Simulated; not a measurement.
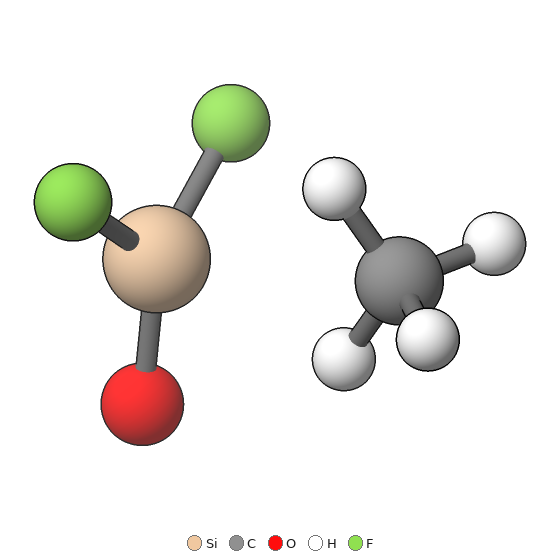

A ball-and-stick model of a molecule. Every bond is drawn as one stick, whatever its order.

The computed structure is the end point of a PBE0-D4/def2-TZVP optimisation.

> Give the formula.

CH₄F₂OSi, 9 atoms: 1 carbon, 4 hydrogen, 2 fluorine, 1 oxygen and 1 silicon. Judged by distances it falls into 2 fragments: SiOF2, CH4.

> How many bonds of each kind are drawn?

4 C–H, 2 F–Si, 1 O–Si. Sticks follow a distance rule.

> What is the point group of this geometry?

C1.

Cost: the PBE0-D4/def2-TZVP run behind this (9 atoms in its input) took 1.9 min of wall time on 4 threads of Intel Xeon at 2.5 GHz. The host was shared, so the time is rough. The program was a development build.
